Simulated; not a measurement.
**ZrB2: one candidate structure**

Where does ZrB2 go from the start given, cadmium iodide type (P-3m1, No. 164)?

Computed with an electronic-structure code (DFT r2SCAN, scalar-relativistic, plane waves, PAW, unless a step's input says otherwise).

1 further run of the same task is left out (it didn't finish).

## 1. The starting structure

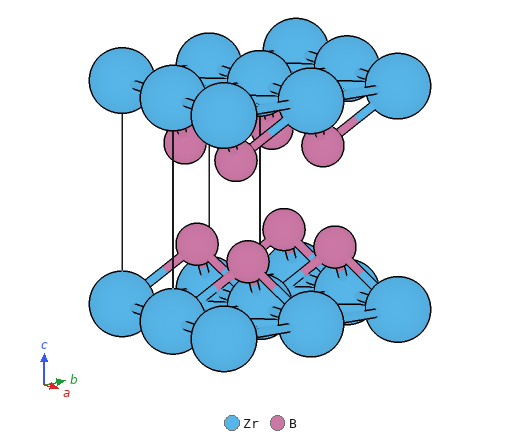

Start, viewed slightly off an axis; zirconium blue, boron pink. 2×2×1 cells are drawn. Atoms on the faces are drawn again on the opposite ones.

As a file:

```cif
data_structure
_symmetry_space_group_name_H-M 'P 1'
_symmetry_Int_Tables_number 1
_cell_length_a 2.8066
_cell_length_b 2.8066
_cell_length_c 4.5359
_cell_angle_alpha 90.000
_cell_angle_beta 90.000
_cell_angle_gamma 120.000
_cell_volume 30.94
loop_
_atom_site_label
_atom_site_type_symbol
_atom_site_fract_x
_atom_site_fract_y
_atom_site_fract_z
_atom_site_occupancy
Zr1 Zr 0.00000 0.00000 0.00000 1
B1 B 0.33333 0.66667 0.24920 1
B2 B 0.66667 0.33333 0.75080 1
```

## 2. Probe: one point at the start

File input.yaml:

```yaml
crystal:
  lattice:
    - [2.8065678927, 0.0, 0.0]
    - [-1.4032839463, 2.4305590925, 0.0]
    - [0.0, 0.0, 4.5358748204]
  atoms:
    - { symbol: Zr, position: [0.0, 0.0, 0.0] }
    - { symbol: B, position: [0.3333333333, 0.6666666667, 0.2492] }
    - { symbol: B, position: [0.6666666667, 0.3333333333, 0.7508] }
basis:
  ecutwfc: 500
kpoints:
  mp_grid: { grid: [9, 9, 4] }
hamiltonian:
  xc: r2scan
scf:
  occupations: { method: gaussian, width: 0.1 }
  lower_state_search: "off"
output:
  forces: true
  stress: true
  eigenvalues: true
```

Launch:

```sh
dft run input.yaml --threads 1 --pin off --max-ram 2560MiB --backend cpu --events-out ev --progress --plain --runs-dir out
```

The program printed, shortened:

```text
Warning: RAYON_NUM_THREADS=1 ignored (pool sized by the plan → 1); use --threads N
[...]
Pseudopotentials: kind: paw
Pseudopotential: Zr, paw, valence charge 12, recommended cutoff 500 eV (meta_gga), Zr.paw
Pseudopotential: B, paw, valence charge 3, recommended cutoff 500 eV (meta_gga), B.paw
Functional definition: r2SCAN
[...]
Crystal: 3 atoms, lattice volume = 30.942 Å³
Basis set: ecut = 500 eV, 785 PW (Γ), exchange–correlation on 96×96×144 points (64 copies of the dense FFT grid, shifted against one another)
Bands: 13, of which v1, the nominal top of the filled ones, is band 9 counted from 1 (8 counted from 0)
Symmetry: 12 space group operations
Space group: P-3m1 (ITA 164), of the structure as read, at distance tolerance 3.1e-5 Å
k-points: 43 of 324
[...]
SCF iter   1: F=-4497.490666 eV  HF=-4497.452252 eV  |F-HF|=3.84e-2  |Δ(HF+E_count)|=         —  Δρ=1.79e-2  dr2=7.18e-2  dr2_τ=3.02e-1  ethr=1.77e-3  ⟨swp⟩=5.9  Hψ=3598  notcnv=0
[...]
SCF iter   7: F=-4497.516079 eV  HF=-4497.516079 eV  |F-HF|=1.32e-8  |Δ(HF+E_count)|=   8.73e-8  Δρ=8.60e-6  dr2=1.08e-8  dr2_τ=6.26e-10  ethr=5.56e-10  ⟨swp⟩=6.4  Hψ=2809  notcnv=0
[...]
SCF converged after 7 iterations
Free energy (F): -4497.516079 eV
[...]
E sigma→0 (E₀):  -4497.514610 eV
Entropy (-TS):   -0.002939 eV (-0.980 meV/atom)
Fermi energy:    14.292932 eV
[...]
--- Forces (eV/Å), atoms counted from 1 ---
  atom   1  Zr     0.00000000     0.00000000     0.00000000
  atom   2  B     -0.00000000     0.00000000     7.49059924
  atom   3  B     -0.00000000    -0.00000000    -7.49059924
[...]
--- Stress (GPa, compression-positive) ---
      140.374173       0.000000      -0.000000
        0.000000     140.374173       0.000000
       -0.000000       0.000000      70.545552
  P = ⅓ Tr σ = 117.0980 GPa (1170.980 kbar)
--- Band table (eV; the first three rows and the last of 43) ---
  k-point 0: bands = ["-34.2047", "-12.4105", "-10.5741", "-10.5741", "4.0143", "8.5453", "11.4539", "12.2037", "12.2037", "18.8528", "18.8528", "18.9079", "19.7870"]
[...]
```

Wall time 7.3 s (1 thread of an x86-64 CPU, shared host); peak memory 0.41 GiB.

From the probe: pressure 117.1 GPa, largest force 7.49 eV/Å, gap on this mesh none (metal). Stress or forces are large, so a loose relaxation on a coarse mesh comes first.

## 3. A loose first relaxation

Edit input.yaml of step 2 so:

```diff
@@ -22 +22,6 @@
   eigenvalues: true
+relax:
+  adjacent_minimum: "off"
+  f_tol: 0.04
+  max_steps: 70
+  cell: { stress_tol: 0.4 }
```

Launch:

```sh
dft run input.yaml --threads 1 --pin off --max-ram 2560MiB --backend cpu --events-out ev --progress --plain --runs-dir out
```

The program printed:

```text
Warning: RAYON_NUM_THREADS=1 ignored (pool sized by the plan → 1); use --threads N
Engine: dft, x86_64-unknown-linux-gnu
[... 4 set-up lines as earlier in the session ...]
  parameter k0 = 0.174
  parameter k1 = 0.065
  parameter a1 = 4.9479
  exchange = r2scan_x(k0 = k0, k1 = k1, a1 = a1)
  correlation = r2scan_c
Crystal: 3 atoms, lattice volume = 30.942 Å³
Basis set: ecut = 500 eV, 785 PW (Γ), exchange–correlation on 96×96×144 points (64 copies of the dense FFT grid, shifted against one another)
Bands: 13, of which v1, the nominal top of the filled ones, is band 9 counted from 1 (8 counted from 0)
[... 2 set-up lines as earlier in the session ...]
k-points: 43 of 324
Non-local potential: Zr, projectors of the file, l = 0: 3, l = 1: 2, l = 2: 2, l = 3: 2
Non-local potential: B, projectors of the file, l = 0: 2, l = 1: 2, l = 2: 1
PAW form: soft (Blöchl's): semilocal exchange-correlation on the pseudo side does not see the compensation charge
PAW frozen core: Zr, regenerated for the run's functional (the file was generated under x = pbe(κ = 0.804, μ = 0.2195149727645171), c = pbe(β = 0.06672455060314922))
PAW frozen core: B, regenerated for the run's functional (the file was generated under x = pbe(κ = 0.804, μ = 0.2195149727645171), c = pbe(β = 0.06672455060314922))
PAW one-centre angular grid: Zr, 590 points (default); XC on 160 Gauss nodes
PAW one-centre angular grid: B, 302 points (default); XC on 160 Gauss nodes
Initial density: superposition of atomic densities (neutral atoms: chi_scale 0, normalization atom), corrected by the library's trained network
Initial wavefunctions: pseudopotential atomic-orbital guess
Functional: x = r2scan, c = r2scan; τ floored in thin density (d = 2e-4 eV/Å³)
SCF iter   1: F=-4497.490666 eV  HF=-4497.452252 eV  |F-HF|=3.84e-2  |Δ(HF+E_count)|=         —  Δρ=1.79e-2  dr2=7.18e-2  dr2_τ=3.02e-1  ethr=1.77e-3  ⟨swp⟩=5.9  Hψ=3598  notcnv=0
preconditioner: auto → none  [insulator: Δε(μ)=0.151 eV  Ē_g=7.333 eV  σ=0.100 eV  W_gap=0.54  n_scr=2 (ndim 8)  ℏωp=21.1 eV  f_vac=0.000  D(μ)=0.58/eV (n_scr^D=2)  ε∞_Penn≈9.3]
SCF iter   2: F=-4497.508307 eV  HF=-4497.510514 eV  |F-HF|=2.21e-3  |Δ(HF+E_count)|=   5.83e-2  Δρ=8.85e-3  dr2=2.06e-2  dr2_τ=2.64e-3  ethr=3.99e-4  ⟨swp⟩=2.0  Hψ=1462  notcnv=0
SCF iter   3: F=-4497.510322 eV  HF=-4497.515453 eV  |F-HF|=5.13e-3  |Δ(HF+E_count)|=   4.94e-3  Δρ=4.38e-3  dr2=1.00e-2  dr2_τ=6.41e-4  ethr=1.14e-4  ⟨swp⟩=2.1  Hψ=1101  notcnv=0
SCF iter   4: F=-4497.516030 eV  HF=-4497.515694 eV  |F-HF|=3.35e-4  |Δ(HF+E_count)|=   2.41e-4  Δρ=1.15e-3  dr2=2.09e-4  dr2_τ=9.56e-6  ethr=5.57e-5  ⟨swp⟩=2.0  Hψ=904  notcnv=0
SCF iter   5: F=-4497.516076 eV  HF=-4497.516065 eV  |F-HF|=1.10e-5  |Δ(HF+E_count)|=   3.71e-4  Δρ=2.00e-4  dr2=7.53e-6  dr2_τ=6.77e-7  ethr=1.16e-6  ⟨swp⟩=2.2  Hψ=1037  notcnv=0
SCF iter   6: F=-4497.516079 eV  HF=-4497.516079 eV  |F-HF|=1.05e-8  |Δ(HF+E_count)|=   1.38e-5  Δρ=1.94e-5  dr2=1.82e-7  dr2_τ=2.08e-8  ethr=4.18e-8  ⟨swp⟩=2.2  Hψ=930  notcnv=0
SCF iter   7: F=-4497.516079 eV  HF=-4497.516079 eV  |F-HF|=1.32e-8  |Δ(HF+E_count)|=   8.70e-8  Δρ=8.60e-6  dr2=1.08e-8  dr2_τ=6.26e-10  ethr=5.56e-10  ⟨swp⟩=6.4  Hψ=2800  notcnv=0
SCF 1 converged in 7 iterations: F = -4497.516079 eV  dr2 = 1.08e-8
relax step   1: F+E_penalty+E_count = -4497.51607926 eV  Δ(F+E_penalty+E_count) = +0.000e0 eV  max|allowed force component| = 7.491e0 eV/Å  Δτ_max = 0.0000 Å  P = +117.098 GPa  Ω = 30.942 Å³  (7 SCF iters, dr2 threshold 1.00e-7 eV, accepted)
Crystal: 3 atoms, lattice volume = 34.321 Å³
Basis set: ecut = 500 eV, 881 PW (Γ), exchange–correlation on 96×96×144 points (64 copies of the dense FFT grid, shifted against one another)
Initial density: handed on by an earlier stage of this run
Initial wavefunctions: those handed on with the density
SCF iter   1: F=-4500.232756 eV  HF=-4500.732704 eV  |F-HF|=5.00e-1  |Δ(HF+E_count)|=         —  Δρ=2.68e-2  dr2=8.64e-1  dr2_τ=2.99e-1  ethr=3.10e-3  ⟨swp⟩=6.2  Hψ=3598  notcnv=0
preconditioner: auto → none  [metal: Δε(μ)=0.065 eV  Ē_g=6.702 eV  σ=0.100 eV  W_gap=0.35  n_scr=2 (ndim 8)  ℏωp=20.0 eV  f_vac=0.000  D(μ)=1.22/eV (n_scr^D=8)]
SCF iter   2: F=-4500.343716 eV  HF=-4500.962199 eV  |F-HF|=6.18e-1  |Δ(HF+E_count)|=   2.29e-1  Δρ=2.63e-2  dr2=7.33e-1  dr2_τ=3.98e-2  ethr=3.10e-3  ⟨swp⟩=2.5  Hψ=1477  notcnv=0
SCF iter   3: F=-4500.801893 eV  HF=-4500.798644 eV  |F-HF|=3.25e-3  |Δ(HF+E_count)|=   1.64e-1  Δρ=5.97e-3  dr2=6.83e-3  dr2_τ=2.53e-4  ethr=3.10e-3  ⟨swp⟩=2.0  Hψ=1079  notcnv=0
SCF iter   4: F=-4500.802353 eV  HF=-4500.801962 eV  |F-HF|=3.92e-4  |Δ(HF+E_count)|=   3.32e-3  Δρ=1.98e-3  dr2=7.81e-4  dr2_τ=1.13e-4  ethr=3.79e-5  ⟨swp⟩=2.2  Hψ=1166  notcnv=0
SCF iter   5: F=-4500.802605 eV  HF=-4500.802591 eV  |F-HF|=1.41e-5  |Δ(HF+E_count)|=   6.30e-4  Δρ=2.99e-4  dr2=1.78e-5  dr2_τ=4.87e-7  ethr=4.34e-6  ⟨swp⟩=2.0  Hψ=926  notcnv=0
SCF iter   6: F=-4500.802612 eV  HF=-4500.802612 eV  |F-HF|=5.34e-7  |Δ(HF+E_count)|=   2.05e-5  Δρ=4.51e-5  dr2=6.93e-7  dr2_τ=2.64e-8  ethr=9.88e-8  ⟨swp⟩=2.2  Hψ=895  notcnv=0
SCF iter   7: F=-4500.802613 eV  HF=-4500.802613 eV  |F-HF|=9.32e-9  |Δ(HF+E_count)|=   1.05e-6  Δρ=6.13e-6  dr2=2.23e-8  dr2_τ=1.36e-9  ethr=1.67e-9  ⟨swp⟩=6.3  Hψ=2918  notcnv=0
SCF 2 converged in 7 iterations: F = -4500.802613 eV  dr2 = 2.23e-8
relax step   2: F+E_penalty+E_count = -4500.80261297 eV  Δ(F+E_penalty+E_count) = -3.287e0 eV  max|allowed force component| = 5.377e0 eV/Å  Δτ_max = 0.0819 Å  P = +66.548 GPa  Ω = 34.321 Å³  energy of the carried Pulay correction = -9.762e-4 eV  (7 SCF iters, dr2 threshold 3.00e-7 eV, accepted)
Crystal: 3 atoms, lattice volume = 36.872 Å³
Basis set: ecut = 500 eV, 929 PW (Γ), exchange–correlation on 96×96×144 points (64 copies of the dense FFT grid, shifted against one another)
SCF iter   1: F=-4502.591264 eV  HF=-4503.933441 eV  |F-HF|=1.34e0  |Δ(HF+E_count)|=         —  Δρ=3.82e-2  dr2=1.77e0  dr2_τ=3.01e-1  ethr=3.10e-3  ⟨swp⟩=6.7  Hψ=3680  notcnv=0
preconditioner: auto → none  [metal: Δε(μ)=0.061 eV  Ē_g=6.688 eV  σ=0.100 eV  W_gap=0.33  n_scr=8 (ndim 8)  ℏωp=19.3 eV  f_vac=0.000  D(μ)=1.11/eV (n_scr^D=2)]
SCF iter   2: F=-4502.583490 eV  HF=-4504.150032 eV  |F-HF|=1.57e0  |Δ(HF+E_count)|=   2.17e-1  Δρ=3.86e-2  dr2=1.82e0  dr2_τ=1.00e-1  ethr=3.10e-3  ⟨swp⟩=3.1  Hψ=1597  notcnv=0
SCF iter   3: F=-4503.755569 eV  HF=-4503.751551 eV  |F-HF|=4.02e-3  |Δ(HF+E_count)|=   3.98e-1  Δρ=6.57e-3  dr2=7.66e-3  dr2_τ=2.77e-4  ethr=3.10e-3  ⟨swp⟩=2.3  Hψ=1188  notcnv=0
SCF iter   4: F=-4503.756555 eV  HF=-4503.756391 eV  |F-HF|=1.64e-4  |Δ(HF+E_count)|=   4.84e-3  Δρ=2.31e-3  dr2=1.43e-3  dr2_τ=8.04e-5  ethr=4.26e-5  ⟨swp⟩=2.3  Hψ=1181  notcnv=0
SCF iter   5: F=-4503.757132 eV  HF=-4503.757127 eV  |F-HF|=4.52e-6  |Δ(HF+E_count)|=   7.36e-4  Δρ=1.89e-4  dr2=8.39e-6  dr2_τ=5.60e-7  ethr=7.96e-6  ⟨swp⟩=2.0  Hψ=929  notcnv=0
SCF iter   6: F=-4503.757135 eV  HF=-4503.757135 eV  |F-HF|=1.76e-7  |Δ(HF+E_count)|=   7.67e-6  Δρ=3.66e-5  dr2=2.54e-7  dr2_τ=2.98e-8  ethr=1.67e-9  ⟨swp⟩=5.2  Hψ=3326  notcnv=0
SCF iter   7: F=-4503.757135 eV  HF=-4503.757135 eV  |F-HF|=3.32e-9  |Δ(HF+E_count)|=   2.60e-7  Δρ=5.60e-6  dr2=1.42e-8  dr2_τ=1.01e-9  ethr=1.41e-9  ⟨swp⟩=3.0  Hψ=2110  notcnv=0
SCF 3 converged in 7 iterations: F = -4503.757135 eV  dr2 = 1.42e-8
relax step   3: F+E_penalty+E_count = -4503.75713510 eV  Δ(F+E_penalty+E_count) = -2.955e0 eV  max|allowed force component| = 4.664e0 eV/Å  Δτ_max = 0.1675 Å  P = +24.614 GPa  Ω = 36.872 Å³  energy of the carried Pulay correction = -1.649e-3 eV  (7 SCF iters, dr2 threshold 3.00e-7 eV, accepted)
[... from here on, the SCF cycles and remarks between the steps are left out ...]
relax step   4: F+E_penalty+E_count = -4506.35082022 eV  Δ(F+E_penalty+E_count) = -2.594e0 eV  max|allowed force component| = 5.072e0 eV/Å  Δτ_max = 0.1936 Å  P = +1.746 GPa  Ω = 37.051 Å³  energy of the carried Pulay correction = -1.694e-3 eV  (7 SCF iters, dr2 threshold 3.00e-7 eV, accepted)
relax step   5: F+E_penalty+E_count = -4508.57917722 eV  Δ(F+E_penalty+E_count) = -2.228e0 eV  max|allowed force component| = 4.324e0 eV/Å  Δτ_max = 0.1804 Å  P = -10.174 GPa  Ω = 36.104 Å³  energy of the carried Pulay correction = -1.452e-3 eV  (7 SCF iters, dr2 threshold 3.00e-7 eV, accepted)
relax step   6: F+E_penalty+E_count = -4510.10469075 eV  Δ(F+E_penalty+E_count) = -1.526e0 eV  max|allowed force component| = 3.073e0 eV/Å  Δτ_max = 0.1629 Å  P = -12.457 GPa  Ω = 34.346 Å³  energy of the carried Pulay correction = -9.829e-4 eV  (6 SCF iters, dr2 threshold 3.00e-7 eV, accepted)
relax step   7: F+E_penalty+E_count = -4510.81698019 eV  Δ(F+E_penalty+E_count) = -7.123e-1 eV  max|allowed force component| = 1.662e0 eV/Å  Δτ_max = 0.1885 Å  P = -1.742 GPa  Ω = 31.710 Å³  energy of the carried Pulay correction = -2.312e-4 eV  (7 SCF iters, dr2 threshold 3.00e-7 eV, accepted)
relax step   8: F+E_penalty+E_count = -4511.21712465 eV  Δ(F+E_penalty+E_count) = -4.001e-1 eV  max|allowed force component| = 5.840e-1 eV/Å  Δτ_max = 0.0974 Å  P = +4.354 GPa  Ω = 30.462 Å³  energy of the carried Pulay correction = +1.472e-4 eV  (6 SCF iters, dr2 threshold 3.00e-7 eV, accepted)
relax step   9: F+E_penalty+E_count = -4511.27411392 eV  Δ(F+E_penalty+E_count) = -5.699e-2 eV  max|allowed force component| = 9.745e-3 eV/Å  Δτ_max = 0.0630 Å  P = -0.088 GPa  Ω = 30.856 Å³  energy of the carried Pulay correction = +2.598e-5 eV  (6 SCF iters, dr2 threshold 3.00e-7 eV, accepted)
relax step  10: F+E_penalty+E_count = -4511.27897012 eV  Δ(F+E_penalty+E_count) = -4.856e-3 eV  max|allowed force component| = 5.356e-3 eV/Å  Δτ_max = 0.0012 Å  P = -0.273 GPa  Ω = 30.911 Å³  energy of the carried Pulay correction = +9.261e-6 eV  (5 SCF iters, dr2 threshold 3.00e-7 eV, accepted)
relax step  11: F+E_penalty+E_count = -4511.27904708 eV  Δ(F+E_penalty+E_count) = -7.696e-5 eV  max|allowed force component| = 2.152e-3 eV/Å  Δτ_max = 0.0008 Å  P = +0.026 GPa  Ω = 30.871 Å³  energy of the carried Pulay correction = +2.159e-5 eV  (3 SCF iters, dr2 threshold 3.00e-7 eV, accepted)
Basis set: ecut = 500 eV, 781 PW (Γ), exchange–correlation on 96×96×108 points (64 copies of the dense FFT grid, shifted against one another)
Initial wavefunctions: pseudopotential atomic-orbital guess (no wavefunctions were taken with the density)
iter 1 solved again at ethr=1.24e-7 eV; its pass at ethr=3.10e-3 eV (dr2=2.24e-5 eV) is discarded
SCF iter   1: F=-4511.282683 eV  HF=-4511.282618 eV  |F-HF|=6.50e-5  |Δ(HF+E_count)|=         —  Δρ=6.98e-4  dr2=1.65e-5  dr2_τ=1.36e-4  ethr=1.24e-7  ⟨swp⟩=3.0  Hψ=4883  notcnv=0
preconditioner: auto → none  [metal: Δε(μ)=0.007 eV  Ē_g=9.362 eV  σ=0.100 eV  W_gap=0.04  n_scr=8 (ndim 8)  ℏωp=21.1 eV  f_vac=0.000  D(μ)=1.21/eV (n_scr^D=8)]
SCF iter   2: F=-4511.282686 eV  HF=-4511.282672 eV  |F-HF|=1.37e-5  |Δ(HF+E_count)|=   5.44e-5  Δρ=3.49e-4  dr2=3.91e-6  dr2_τ=6.08e-6  ethr=9.16e-8  ⟨swp⟩=2.7  Hψ=1187  notcnv=0
SCF iter   3: F=-4511.282685 eV  HF=-4511.282685 eV  |F-HF|=2.75e-8  |Δ(HF+E_count)|=   1.33e-5  Δρ=2.52e-5  dr2=9.31e-8  dr2_τ=3.46e-8  ethr=2.17e-8  ⟨swp⟩=2.0  Hψ=1114  notcnv=0
SCF iter   4: F=-4511.282686 eV  HF=-4511.282686 eV  |F-HF|=8.00e-9  |Δ(HF+E_count)|=   3.96e-7  Δρ=8.40e-6  dr2=2.47e-8  dr2_τ=3.54e-9  ethr=5.17e-10  ⟨swp⟩=2.0  Hψ=913  notcnv=0
SCF iter   5: F=-4511.282686 eV  HF=-4511.282686 eV  |F-HF|=1.86e-9  |Δ(HF+E_count)|=   2.13e-9  Δρ=3.05e-6  dr2=7.40e-10  dr2_τ=2.34e-10  ethr=1.07e-11  ⟨swp⟩=3.1  Hψ=2215  notcnv=0
SCF 12 converged in 5 iterations: F = -4511.282686 eV  dr2 = 7.40e-10
relax step  12: F+E_penalty+E_count = -4511.28268567 eV  Δ(F+E_penalty+E_count) = -3.639e-3 eV  max|allowed force component| = 2.299e-3 eV/Å  Δτ_max = 0.0000 Å  P = +0.174 GPa  Ω = 30.871 Å³  stress off target by 2.44e-1 GPa  SCF on the basis re-selected at this cell (its energy is not comparable with the rows above)  (5 SCF iters)
basis re-selected at this cell: Δ(F+E_penalty+E_count) = -3.639e-3 eV, ΔP = +0.148 GPa vs the last step (what re-selecting the basis moved, of the pressure what is left beyond the Pulay correction that the steps carried, after the strain that the cell walked since its last selection, with what the two solves' SCF thresholds leave and, on support functions, any second-order correction that the steps lacked; it is no measure of the basis error at this ecutwfc). The dense FFT grid was sized anew with the basis: this SCF ran on 24×24×27 points, the steps before it on 24×24×36, so part of this shift can come from that change (see relax.cell in the input reference). This SCF's stress stands 2.44e-1 GPa from its target on what of the cell is left free (relax.cell.stress_tol is 4.00e-1 GPa) and its largest allowed force component is 2.30e-3 eV/Å (relax.f_tol is 4.00e-2 eV/Å): within both
SCF converged after 5 iterations
Free energy (F): -4511.282686 eV
Harris-Foulkes:  -4511.282686 eV  (|F-HF|=1.86e-9)
Internal energy: -4511.276616 eV  (E = F + TS)
E sigma→0 (E₀):  -4511.279651 eV
Entropy (-TS):   -0.006069 eV (-2.023 meV/atom)
Fermi energy:    15.765669 eV
--- Per-component energies (eV) ---
  E_band       = -38.140828
  E_kinetic    = 433.885809
  E_local      = -556.129607  (includes V_loc(G=0)·N_el)
  E_nonlocal   = 99.675411
  E_hartree    = 175.658638
  E_xc         = -221.097254
  E_vxc        = -297.118228  (∫ρ·V_xc dr)
  E_paw        = -3130.730902  (= ΣΔE_a)
  E_vpaw       = -86.069146  (= ΣTr[D̂ρ^β])
  E_aug_tail   = 0.000005  (compensation charges beyond the density's cutoff)
  E_vtau       = 16.297730  (kinetic-family band-sum trace: ∫τ·v_τ [+ j·A + Jᵃ·Aᵃ] dr)
  E_ewald      = -1312.337091
  E_core_change = -0.201626  (= ΣΔE_core)
  E_smearing   = -0.006069  (= −TS)
  E_closure    = 0.000000  (closes the sum)
  Σ components = -4511.282686   (vs F -4511.282686, Δ=0.00e0)
--- Forces (eV/Å), atoms counted from 1 ---
  atom   1  Zr     0.00000000     0.00000000     0.00000000
  atom   2  B      0.00000000     0.00000000     0.00229867
  atom   3  B     -0.00000000    -0.00000000    -0.00229867
  max |Σ_I F_I| component: 4.34e-19 eV/Å
--- Stress (GPa, compression-positive) ---
        0.243758       0.000000      -0.000000
       -0.000000       0.243758      -0.000000
       -0.000000      -0.000000       0.034606
  P = ⅓ Tr σ = 0.1740 GPa (1.740 kbar)
--- Band table (eV; the first three rows and the last of 43) ---
  k-point 0: bands = ["-34.5808", "-12.0693", "-11.4975", "-11.4975", "2.2206", "13.1226", "13.1226", "13.1592", "13.1788", "19.4419", "19.4419", "20.1928", "20.1928"]
  k-point 1: bands = ["-34.5713", "-12.2555", "-11.4849", "-11.4849", "3.0728", "10.2590", "13.7140", "13.7140", "15.9051", "17.2803", "17.2803", "18.5909", "18.5909"]
  k-point 2: bands = ["-34.5618", "-12.4335", "-11.4722", "-11.4722", "4.2509", "8.4392", "14.8316", "14.8316", "16.2814", "16.2814", "16.6895", "16.6895", "17.7004"]
  k-point 42: bands = ["-34.4215", "-12.1332", "-12.1332", "-12.1331", "6.4752", "6.4752", "10.5561", "12.9368", "12.9368", "20.0845", "22.0506", "22.0506", "22.6393"]
--- Relaxed structure (11 steps of the walk, 11 accepted, 1 SCFs on fresh bases) ---
  F+E_penalty+E_count = -4511.28268567 eV   max|allowed force component| = 2.299e-3 eV/Å   (the final SCF, on the basis selected at the relaxed cell)
  cell:  # Å, volume = 30.8708 Å³
    - [3.166350685122768, -3.2568076135103117e-11, 9.18263172464747e-34]
    - [-1.5831753425331792, 2.742140130622863, 8.759538764565864e-35]
    - [1.4840641530059255e-33, 1.0202941051915737e-33, 3.5554895710905003]
  atoms:
    - { symbol: Zr, position: [-2.3606080459575713e-34, -3.653758920390135e-34, -2.470827642944654e-83] }
    - { symbol: B, position: [0.3333333333333333, 0.6666666666666665, 0.49987540119320245] }
    - { symbol: B, position: [0.6666666666666667, 0.33333333333333326, 0.5001245988067977] }
```

Wall time 86 s (1 thread of an x86-64 CPU, shared host); peak memory 0.44 GiB.

The steps of the relaxation:

```
step  E - E(step 1) (eV/cell)  largest force component (eV/Å)  pressure (GPa)  volume (Å³)
   1                   0.0000                          7.4906          117.10        30.94
   2                  -3.2865                          5.3770           66.55        34.32
   3                  -6.2411                          4.6641           24.61        36.87
   4                  -8.8347                          5.0724            1.75        37.05
   5                 -11.0631                          4.3237          -10.17        36.10
   6                 -12.5886                          3.0729          -12.46        34.35
   7                 -13.3009                          1.6622           -1.74        31.71
   8                 -13.7010                          0.5840            4.35        30.46
   9                 -13.7580                          0.0097           -0.09        30.86
  10                 -13.7629                          0.0054           -0.27        30.91
  11                 -13.7630                          0.0022            0.03        30.87
  12                 -13.7666                          0.0023            0.17        30.87
```

Step 1 is the start. Step 12 repeats the geometry before it on a plane-wave basis chosen anew for that cell, so its energy need not be comparable with the rows above.

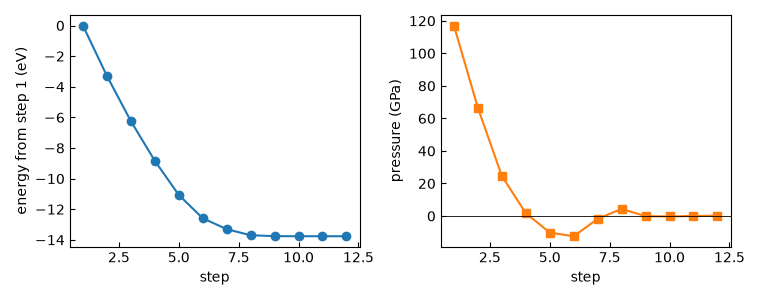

Energy and pressure along the relaxation.

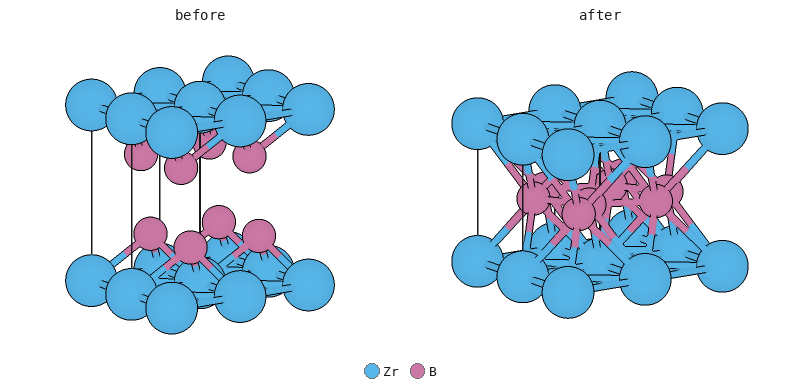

The structure before (left) and after (right) the relaxation, drawn at the same scale.

|  | before | after | change |
| --- | --- | --- | --- |
| a (Å) | 2.807 | 3.166 | +12.8 % |
| b (Å) | 2.807 | 3.166 | +12.8 % |
| c (Å) | 4.536 | 3.555 | -21.6 % |
| volume (Å³/atom) | 10.31 | 10.29 | -0.2 % |
| shortest distance (Å) | 1.976 | 1.828 | -7.5 % |
| space group (0.01 Å) | P-3m1 | P6/mmm | changed |

(Continued in part 2 of 2.)
